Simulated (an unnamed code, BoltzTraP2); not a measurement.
# KSrH3 (invented, perovskite type): band edges, effective masses and transport, part 2 of 3

Aim: where do the bands of KSrH3 (invented, perovskite type) have their extrema, how heavy are electrons and holes, and what Seebeck coefficient follows?

unnamed code; DFT PBE, scalar-relativistic, plane waves, PAW.

So far, gap on the ground-state mesh (eV): step 2 (a first look on a coarse mesh) 2.82; step 3 (relaxing cell and atoms, k-mesh 6×6×6, smearing width 0.02 eV) 2.73. The relaxed cell has a = 4.784 Å (conventional setting).

### Step 5. Tight relaxation

The runs that follow take small differences, which need a base closer to rest than an ordinary relaxation gives.

input.yaml

```yaml
crystal:
  lattice:
    - [4.7842393577, 0.0, 0.0]
    - [0.0, 4.7842393577, 0.0]
    - [0.0, 0.0, 4.7842393577]
  atoms:
    - { symbol: K, position: [0.0, 0.0, 0.0] }
    - { symbol: Sr, position: [0.5, 0.5, 0.5] }
    - { symbol: H, position: [0.5, 0.5, 0.0] }
    - { symbol: H, position: [0.5, 0.0, 0.5] }
    - { symbol: H, position: [0.0, 0.5, 0.5] }
kpoints:
  mp_grid: { grid: [6, 6, 6] }
hamiltonian:
  xc: pbe
scf:
  occupations: { method: fixed }
output:
  forces: true
  stress: true
  eigenvalues: true
  write_density: true
  write_potential: true
  elf: true
  volumetric_format: npy
relax:
  adjacent_minimum: "off"
  f_tol: 0.001
  max_steps: 60
  cell: { stress_tol: 0.01 }
```

On the command line:

```bash
$ dft run input.yaml --threads 4 --pin off --max-ram 9216MiB --backend cpu --events-out ev --progress --plain --runs-dir out
```

Numbers of over 12 decimals in the logs are rounded to 6 here.

Log:

```text
[...]
Crystal: 5 atoms, lattice volume = 109.506 Å³
Basis set: ecut = 420 eV, 2103 PW (Γ), exchange–correlation on 64×64×64 points (8 copies of the dense FFT grid, shifted against one another)
Bands: 16, of which v1, the nominal top of the filled ones, is band 11 counted from 1 (10 counted from 0)
Symmetry: 48 space group operations
[...]
k-points: 20 of 216
[...]
SCF iter   1: F=—  HF=-5131.165670 eV  |F-HF|=—  |Δ(HF+E_count)|=         —  Δρ=8.42e-4  dr2=1.76e-3  ethr=1.77e-3  ⟨swp⟩=5.3  Hψ=1636  notcnv=0  defer=31
[...]
SCF iter   6: F=-5131.165450 eV  HF=-5131.165450 eV  |F-HF|=2.93e-9  |Δ(HF+E_count)|=   7.41e-8  Δρ=1.13e-6  dr2=1.31e-9  ethr=1.89e-10  ⟨swp⟩=14.8  Hψ=3214  notcnv=0
SCF 1 converged in 6 iterations: F = -5131.165450 eV  dr2 = 1.31e-9
[...]
relax step   1: F+E_penalty+E_count = -5131.16545006 eV  Δ(F+E_penalty+E_count) = +0.000e0 eV  max|allowed force component| = 1.574e-29 eV/Å  Δτ_max = 0.0000 Å  P = -0.038 GPa  Ω = 109.506 Å³  (6 SCF iters, dr2 threshold 1.00e-7 eV, accepted)
Crystal: 5 atoms, lattice volume = 109.341 Å³
[...]
SCF iter   4: F=-5131.165526 eV  HF=-5131.165526 eV  |F-HF|=6.78e-10  |Δ(HF+E_count)|=   1.72e-8  Δρ=1.11e-6  dr2=1.12e-9  ethr=1.64e-11  ⟨swp⟩=10.6  Hψ=2841  notcnv=0
SCF 2 converged in 4 iterations: F = -5131.165526 eV  dr2 = 1.12e-9
relax step   2: F+E_penalty+E_count = -5131.16552601 eV  Δ(F+E_penalty+E_count) = -7.595e-5 eV  max|allowed force component| = 3.777e-30 eV/Å  Δτ_max = 0.0000 Å  P = -0.007 GPa  Ω = 109.341 Å³  energy of the carried Pulay correction = +5.264e-5 eV  (4 SCF iters, dr2 threshold 3.61e-9 eV, accepted)
[...]
SCF iter   7: F=-5131.165504 eV  HF=-5131.165504 eV  |F-HF|=9.09e-13  |Δ(HF+E_count)|=  9.09e-12  Δρ=3.52e-8  dr2=5.48e-13  ethr=1.00e-12  ⟨swp⟩=12.4  Hψ=2311  notcnv=0
SCF 3 converged in 7 iterations: F = -5131.165504 eV  dr2 = 5.48e-13
relax step   3: F+E_penalty+E_count = -5131.16550385 eV  Δ(F+E_penalty+E_count) = +2.217e-5 eV  max|allowed force component| = 5.080e-30 eV/Å  Δτ_max = 0.0000 Å  P = -0.007 GPa  Ω = 109.341 Å³  stress off target by 7.45e-3 GPa  SCF on the basis re-selected at this cell (its energy is not comparable with the rows above)  (7 SCF iters)
[...]
SCF converged after 7 iterations
Free energy (F): -5131.165504 eV
[...]
Internal energy: -5131.165504 eV  (E = F + TS)
E sigma→0 (E₀):  -5131.165504 eV
Fermi energy:    1.542548 eV
[...]
--- Stress (GPa, compression-positive) ---
       -0.007447       0.000000       0.000000
        0.000000      -0.007447      -0.000000
        0.000000      -0.000000      -0.007447
  P = ⅓ Tr σ = -0.0074 GPa (-0.074 kbar)
--- Band table (eV; the first three rows and the last of 20) ---
  k-point 0: bands = [... 7 lower, -11.5163, -1.0060, 0.8903, 0.8903, 7.9564, 7.9564, 7.9564, 8.3845, ... 1 higher]
  k-point 1: bands = [... 7 lower, -11.5164, -0.8284, 0.9285, 0.9591, 7.2880, 7.6330, 7.6330, 8.0602, ... 1 higher]
  k-point 2: bands = [... 7 lower, -11.5166, -0.4141, 1.0088, 1.0453, 6.6902, 7.2092, 7.2092, 7.4615, ... 1 higher]
  k-point 19: bands = [... 7 lower, -11.5427, 1.5425, 1.5425, 1.5425, 5.2149, 5.2149, 5.2149, 7.5372, ... 1 higher]
--- Relaxed structure (2 steps of the walk, 2 accepted, 1 SCFs on fresh bases) ---
[...]
cell:  # Å, volume = 109.3405 Å³
    - [4.781826, 0, 0]
    - [0, 4.781826, 0]
    - [0, 0, 4.781826]
  atoms:
    - { symbol: K, position: [0, 0, 0] }
    - { symbol: Sr, position: [0.5, 0.5, 0.5] }
    - { symbol: H, position: [0.5, 0.5, 0] }
    - { symbol: H, position: [0.5, 0, 0.5] }
    - { symbol: H, position: [0, 0.5, 0.5] }
```

The job ended after 0.93 s (4 threads of AMD EPYC 9R45, shared host; peak memory 0.41 GiB; 3 s of CPU time).

Little changed from the start: no atom moved by 0.005 Å and no cell edge by 0.1 %.

This step gave:

| Item | Value |
| --- | --- |
| pressure | -0.007447 GPa |
| volume per atom | 21.87 Å³ |
| gap on the ground-state mesh | 2.733 eV |
| direct gap on the ground-state mesh | 2.806 eV |

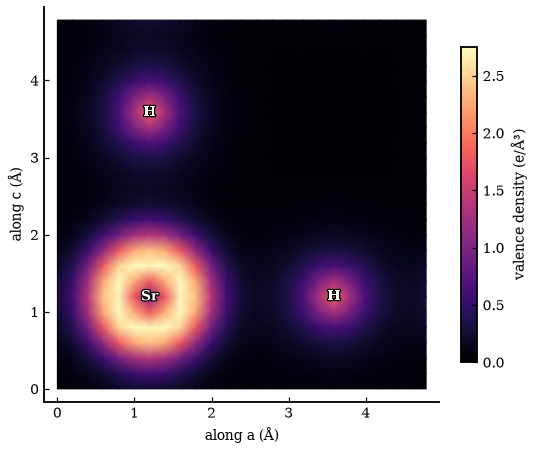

Valence density in the ac plane at fractional y = 0.500, with atoms of Sr and H within 0.2 Å of it. It is the smooth field of the valence electrons, not physical close to the nuclei. The map starts off the cell's origin, so that atoms lie inside it.

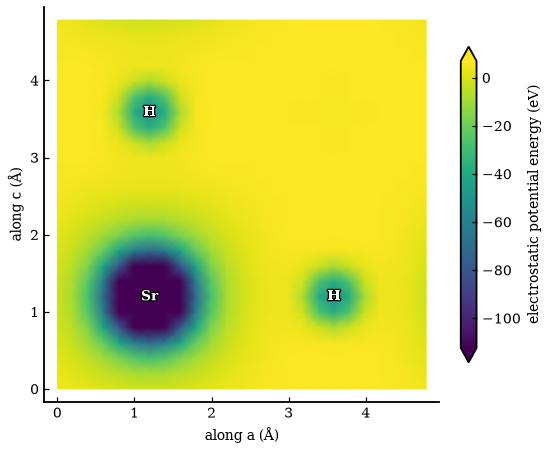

Electrostatic potential energy in the ac plane at fractional y = 0.500, with atoms of Sr and H within 0.2 Å of it. With pseudopotentials it is smooth inside the atoms' cores, unlike the true potential. The map starts off the cell's origin, so that atoms lie inside it.

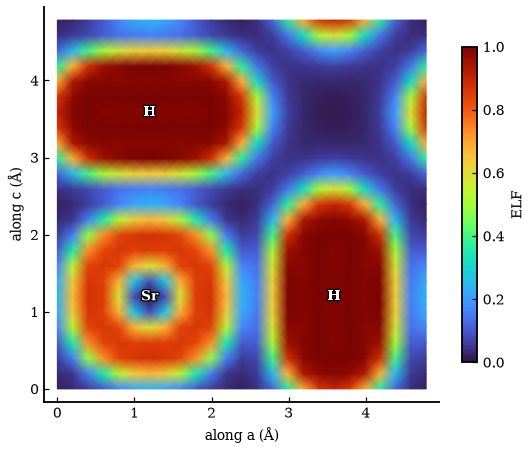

ELF in the ac plane at fractional y = 0.500, with atoms of Sr and H within 0.2 Å of it. It is the smooth field of the valence electrons, not physical close to the nuclei. The map starts off the cell's origin, so that atoms lie inside it.

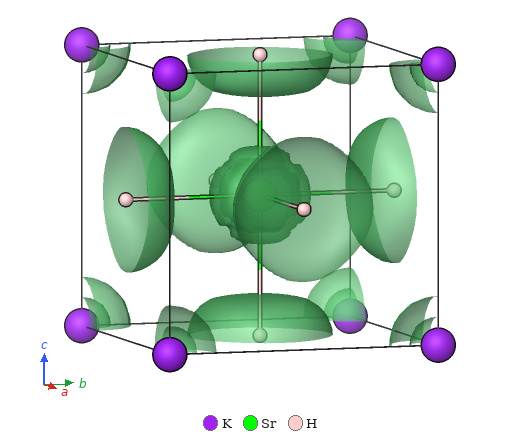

Surface of ELF = 0.85.

### Step 6. Band mesh and path

A mesh of 10×10×10 points at fixed density shows where the extrema lie and feeds the interpolation.

input.yaml

```yaml
crystal:
  lattice:
    - [4.7818257625, 0.0, 0.0]
    - [0.0, 4.7818257625, 0.0]
    - [0.0, 0.0, 4.7818257625]
  atoms:
    - { symbol: K, position: [0.0, 0.0, 0.0] }
    - { symbol: Sr, position: [0.5, 0.5, 0.5] }
    - { symbol: H, position: [0.5, 0.5, 0.0] }
    - { symbol: H, position: [0.5, 0.0, 0.5] }
    - { symbol: H, position: [0.0, 0.5, 0.5] }
kpoints:
  mp_grid: { grid: [6, 6, 6] }
  band_path:
    path:
      - [[0.0, 0.0, 0.0], [0.0, 0.5, 0.0], [0.5, 0.5, 0.0], [0.0, 0.0, 0.0], [0.5, 0.5, 0.5], [0.0, 0.5, 0.0]]
      - [[0.5, 0.5, 0.5], [0.5, 0.5, 0.0]]
    npoints: 8
hamiltonian:
  xc: pbe
scf:
  occupations: { method: gaussian, width: 0.01 }
  n_extra_bands: 11
output:
  eigenvalues: true
  boltztrap: { nscf_kmesh: [10, 10, 10] }
checkpoint:
  read: start.run
  write: ck
  compress: false
  write_wavefunctions: false
  write_every: 100000
```

Log:

```text
Warning: checkpoint.read: basis.xc_grid differs: saved 2, current 1 (points along each axis for each point of the dense box; where the key is left out runs that use forces, runs that use the stress, dielectric runs by a finite field, finite-displacement phonons, runs of phonons.displacement_patterns under a GGA or a meta-GGA, phonons by method: dfpt, dielectric runs by the response, runs on support functions, runs on [...]
[...]
Crystal: 5 atoms, lattice volume = 109.341 Å³
Basis set: ecut = 420 eV, 2103 PW (Γ)
Bands: 22, of which v1, the nominal top of the filled ones, is band 11 counted from 1 (10 counted from 0)
Symmetry: 48 space group operations
[...]
k-points: 20 of 216
[...]
SCF iter   2: F=-5131.165612 eV  HF=-5131.165612 eV  |F-HF|=2.49e-9  |Δ(HF+E_count)|=   3.73e-8  Δρ=1.66e-6  dr2=1.21e-9  ethr=2.39e-11  ⟨swp⟩=6.5  Hψ=2011  notcnv=0
SCF 1 converged in 2 iterations: F = -5131.165612 eV  dr2 = 1.21e-9
[...]
NSCF: frozen V_eff on 50 k-points
[...]
SCF converged after 2 iterations
Free energy (F): -5131.165612 eV
[...]
Internal energy: -5131.165612 eV  (E = F + TS)
E sigma→0 (E₀):  -5131.165612 eV
Fermi energy:    2.908892 eV
[...]
--- Band table (eV; the first three rows and the last of 20) ---
  k-point 0: bands = [... 7 lower, -11.5163, -1.0060, 0.8904, 0.8904, 7.9564, 7.9564, 7.9564, 8.3845, ... 7 higher]
  k-point 1: bands = [... 7 lower, -11.5164, -0.8284, 0.9286, 0.9591, 7.2880, 7.6330, 7.6330, 8.0602, ... 7 higher]
  k-point 2: bands = [... 7 lower, -11.5166, -0.4141, 1.0088, 1.0453, 6.6902, 7.2092, 7.2092, 7.4615, ... 7 higher]
  k-point 19: bands = [... 7 lower, -11.5427, 1.5425, 1.5425, 1.5425, 5.2149, 5.2149, 5.2149, 7.5372, ... 7 higher]
```

The job ended after 0.91 s (4 threads; peak memory 0.39 GiB; 3 s of CPU time).

Numbers from this step:

- free energy: -5131.1656 eV

Electronic bands along the path, in eV, zero at the Fermi level of the run; v1 is the highest filled band, c1 the lowest empty one:

| point | v3 | v2 | v1 | c1 | c2 | c3 | c4 |
| --- | --- | --- | --- | --- | --- | --- | --- |
| Γ | -3.92 | -2.02 | -2.02 | 5.05 | 5.05 | 5.05 | 5.48 |
| X | -3.06 | -1.88 | -1.86 | 3.83 | 4.14 | 4.14 | 4.29 |
| M | -2.51 | -1.44 | -1.44 | 1.37 | 3.71 | 3.71 | 4.60 |
| Γ | -3.92 | -2.02 | -2.02 | 5.05 | 5.05 | 5.05 | 5.48 |
| R | -1.37 | -1.37 | -1.37 | 2.31 | 2.31 | 2.31 | 4.63 |
| X | -3.06 | -1.88 | -1.86 | 3.83 | 4.14 | 4.14 | 4.29 |
| jump to R | -1.37 | -1.37 | -1.37 | 2.31 | 2.31 | 2.31 | 4.63 |
| M | -2.51 | -1.44 | -1.44 | 1.37 | 3.71 | 3.71 | 4.60 |

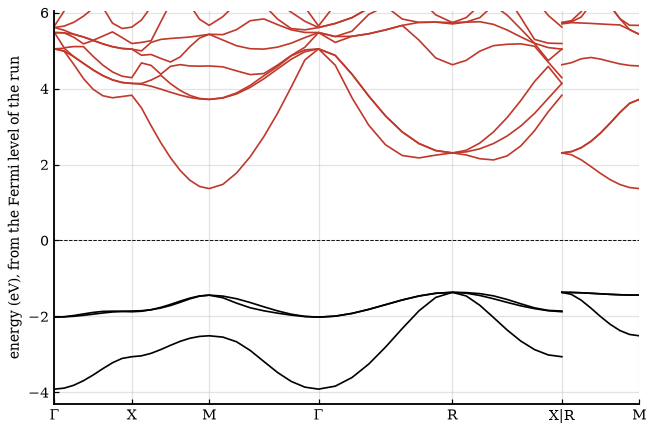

Electronic bands along the path; lines of filled and empty bands in two colours.

The path shows an indirect gap of 2.73 eV (valence top at R, conduction bottom at M). The least direct gap is 2.81 eV.

### Step 7. Effective masses

The curvature is taken from levels at small steps around each extremum, in 13 directions and at two step lengths.

input.yaml, the sections that differ from step 6:

```yaml
kpoints:
  mp_grid: { grid: [6, 6, 6] }
output:
  eigenvalues: true
  eigenstates:
    kpoints:
      - [0.0, -0.5, -0.5]
      - [0.00608841, -0.5, -0.5]
      - [0.0, -0.49391159, -0.5]
      - [0.0, -0.5, -0.49391159]
      - [0.004305156, -0.495694844, -0.5]
      - [0.004305156, -0.504305156, -0.5]
      - [0.004305156, -0.5, -0.495694844]
      - [0.004305156, -0.5, -0.504305156]
      [... 98 more points cut here ...]
# crystal, hamiltonian, scf, checkpoint: as in step 6
```

Log:

```text
[...]
Crystal: 5 atoms, lattice volume = 109.341 Å³
Basis set: ecut = 420 eV, 2103 PW (Γ)
Bands: 22, of which v1, the nominal top of the filled ones, is band 11 counted from 1 (10 counted from 0)
Symmetry: 48 space group operations
[...]
k-points: 20 of 216
[...]
SCF iter   2: F=-5131.165612 eV  HF=-5131.165612 eV  |F-HF|=2.49e-9  |Δ(HF+E_count)|=   3.73e-8  Δρ=1.66e-6  dr2=1.21e-9  ethr=2.39e-11  ⟨swp⟩=6.5  Hψ=2011  notcnv=0
SCF 1 converged in 2 iterations: F = -5131.165612 eV  dr2 = 1.21e-9
[...]
SCF converged after 2 iterations
Free energy (F): -5131.165612 eV
[...]
Internal energy: -5131.165612 eV  (E = F + TS)
E sigma→0 (E₀):  -5131.165612 eV
Fermi energy:    2.908892 eV
[...]
--- Band table (eV; the first three rows and the last of 20) ---
  k-point 0: bands = [... 7 lower, -11.5163, -1.0060, 0.8904, 0.8904, 7.9564, 7.9564, 7.9564, 8.3845, ... 7 higher]
  k-point 1: bands = [... 7 lower, -11.5164, -0.8284, 0.9286, 0.9591, 7.2880, 7.6330, 7.6330, 8.0602, ... 7 higher]
  k-point 2: bands = [... 7 lower, -11.5166, -0.4141, 1.0088, 1.0453, 6.6902, 7.2092, 7.2092, 7.4615, ... 7 higher]
  k-point 19: bands = [... 7 lower, -11.5427, 1.5425, 1.5425, 1.5425, 5.2149, 5.2149, 5.2149, 7.5372, ... 7 higher]
```

Run time: 0.99 s. Hardware: 4 threads; peak memory 0.43 GiB; 3.4 s of CPU time.

This step gave:

| Property | Result |
| --- | --- |
| gap | 2.733 eV |
| least direct gap at the extrema | 2.806 eV |

Principal masses from central differences at 0.008 and 0.03 1/Å; none where several bands meet, where no mass tensor could be fitted or where the gap at the point is too small for a parabola. Band extrema:

| band | point | k1 | k2 | k3 | valleys in the zone | degeneracy | E - E_VBM (eV) | direct gap there (eV) | m1 (m_e) | m2 (m_e) | m3 (m_e) | DOS mass of one valley (m_e) | conductivity mass (m_e) | non-parabolicity (1/eV) |
| --- | --- | --- | --- | --- | --- | --- | --- | --- | --- | --- | --- | --- | --- | --- |
| conduction | M | 0 | -0.5 | -0.5 | 3 | 1 | 2.733 | 2.806 | 0.448 | 0.448 | 0.938 | 0.573 | 0.543 | - |
| valence | R | -0.5 | -0.5 | -0.5 | 1 | 3 | 0 | 3.672 | - | - | - | - | - | - |

Cartesian directions of the cell. Directional masses, by row:

| band | point | branch from the edge | offset from the edge (eV) | m along 100 (m_e) | m along 010 (m_e) | m along 001 (m_e) | m along 110 (m_e) | m along 101 (m_e) | m along 011 (m_e) | m along 111 (m_e) |
| --- | --- | --- | --- | --- | --- | --- | --- | --- | --- | --- |
| conduction | M | 1 | 0 | 0.938 | 0.448 | 0.448 | 0.607 | 0.607 | 0.448 | 0.543 |
| valence | R | 1 | 0 | 8.22 | 8.22 | 8.22 | 8.14 | 8.14 | 8.14 | 3.04 |
| valence | R | 2 | 0 | 8.22 | 8.22 | 8.22 | 2.32 | 2.32 | 2.32 | 3.04 |
| valence | R | 3 | 0 | 0.451 | 0.451 | 0.451 | 0.524 | 0.524 | 0.524 | 0.554 |

The band alignment (eV, zero at the valence-band maximum):

|  | energy (eV) |
| --- | --- |
| conduction M | 2.73 |
| valence R | 0.00 |
| valence R | 0.00 |
| valence R | 0.00 |

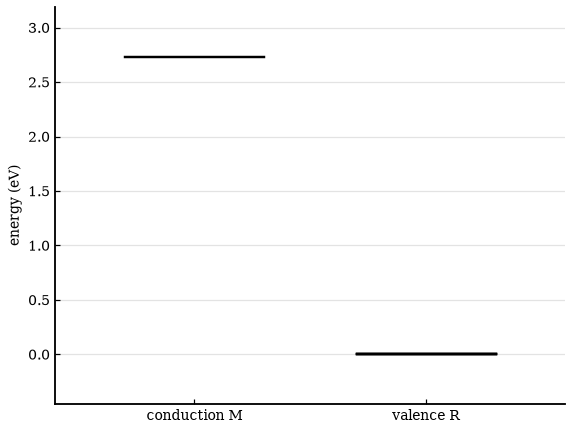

Band alignment.

The refined gap is 2.733 eV, within a few meV of the value on the ground-state mesh. The valence top is threefold here, which spin–orbit coupling would split.

[end of part 2 of 3]

[Launcher and loader lines and one remark on files are left out of these logs.]

[Logs are printed without paths, hosts, clocks, repeated set-up lines and the standing remarks that a program may print on its own settings, such as how far it seeks lower states.]

[Hosts, paths, dates, database ids (printed as entryN), source tags and the programs' standing remarks are cut or masked in the printed files.]
